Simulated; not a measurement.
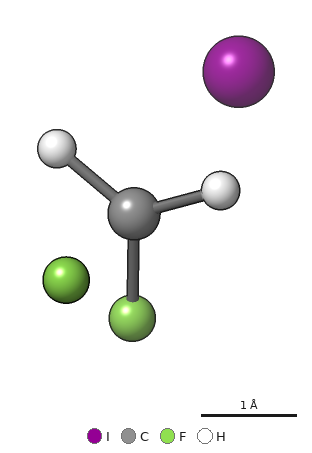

Starting structure of CH2F2I (charge −1). The picture is a ball-and-stick view, seen from a free direction.

The reaction that was planned forms C2–F4 and breaks I1–C2 (atoms numbered from 1 in input order).

All numbers below come from RKS PBE0-D4/def2-SVPD.

Input file:
```yaml
crystal:
  periodic: [false, false, false]
  atoms:
    - {symbol: I, position_ang: [-2.292100, -0.618300, 0.743900]}
    - {symbol: C, position_ang: [0.175800, 0.049600, -0.055300]}
    - {symbol: F, position_ang: [0.183400, -0.774300, -1.075500]}
    - {symbol: F, position_ang: [1.783200, 0.692400, -0.319100]}
    - {symbol: H, position_ang: [0.436800, -0.353900, 0.901800]}
    - {symbol: H, position_ang: [-0.287100, 1.004500, -0.195700]}
basis:
  gaussian: {orbitals: def2-SVPD}
total_charge: -1
hamiltonian: {xc: pbe0, dispersion: d4}
relax: {f_tol: 0.08, max_steps: 120, escape_saddle: false, constraints: [{distance: [1, 3]}, {distance: [0, 1]}]}
```

Question: Predict the outcome.

Answer: I1 moves most after the best rigid fit: 0.055 Å. Largest moves by element: I 0.055 Å, F 0.046 Å, H 0.045 Å, C 0.030 Å. Near-neighbour distances that change, for instance: C2–H5 1.071 → 1.082 Å, C2–F3 1.311 → 1.316 Å. The optimiser took 3 steps. The run took about 60 core-seconds on a shared host.

Final geometry:

```xyz
6

I    -2.2661   -0.5804    0.7739
C     0.1965    0.0436   -0.0755
F     0.1938   -0.7856   -1.0973
F     1.7958    0.7244   -0.2880
H     0.4041   -0.3846    0.8964
H    -0.3241    0.9827   -0.2094
```

After the run, drawn alike:

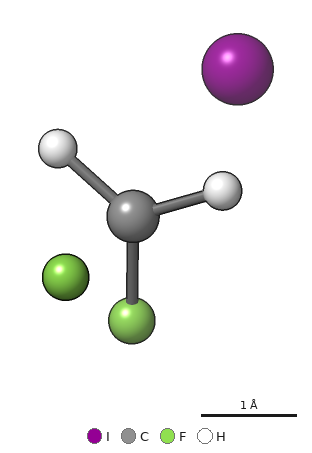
